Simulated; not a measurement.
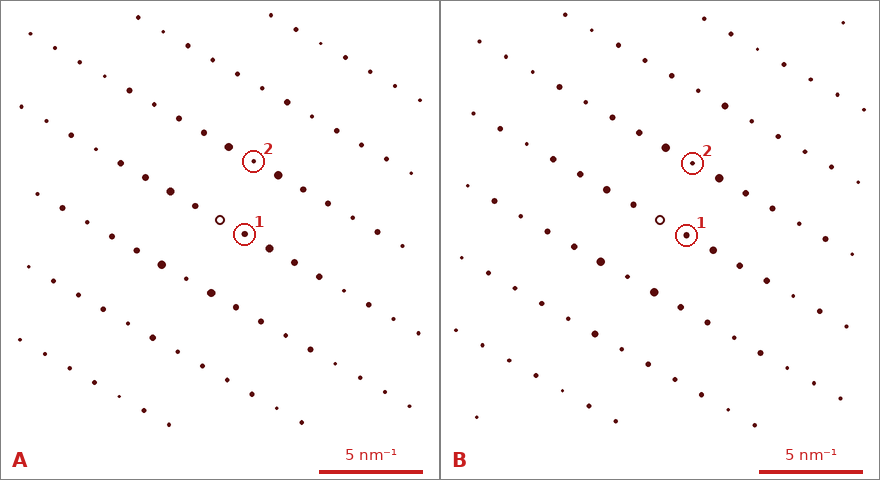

Kinematic electron diffraction patterns (300 kV, B = 0.5 Å², same scale) along [1-10] of the run's own cell, for the start and the end of one relaxation of Mg2TiSb2 with the program, DFT PBE, scalar-relativistic, plane waves, PAW. k mesh 12×12×12. The start is a generated model structure, and the relaxation ends in the nearest stationary point of its symmetry, not necessarily the ground state. Spot 1 is -1 -1 1 and spot 2 is 0 0 -1 in both.

Start structure:

```
CELL_PARAMETERS angstrom
-2.20617 2.20617 6.67087
2.20617 -2.20617 6.67087
2.20617 2.20617 -6.67087
ATOMIC_POSITIONS crystal
Mg 0.59892 0.59892 0.00000
Mg 0.40108 0.40108 0.00000
Ti 0.00000 0.00000 0.00000
Sb 0.25000 0.75000 0.50000
Sb 0.75000 0.25000 0.50000
```

**Which pattern belongs to the start structure, and which to the relaxed one?**

B is the start: its cell gives d(1) = 6.671 Å, d(2) = 3.120 Å and an angle of 90.0°. A is the relaxed structure, with d(1) = 7.163 Å (+7.4 %), d(2) = 3.019 Å (-3.2 %) and 90.0°.

**What did the relaxation do to the structure and the energy?**

The volume changed by +0.6 % to 26.12 Å³ an atom; with the mean shift removed, the atoms moved by up to 0.05 Å relative to the cell; the space group stayed I4/mmm (No. 139); the free energy fell by 6.4 meV an atom. Relaxed cell: a = 7.773 Å, b = 7.773 Å, c = 7.773 Å, α = 148.12°, β = 148.12°, γ = 45.71°.

Time and hardware: the PBE cell relaxation behind this (5 atoms in its input) took 7.2 min on one thread of Arm Neoverse V1, with a peak memory of 0.8 GiB. Launch command: `dft run input.yaml --threads 1 --pin off --max-ram 2560MiB --backend cpu --events-out ev --progress --plain --runs-dir out`. The host was shared with other jobs. The program was a development build.
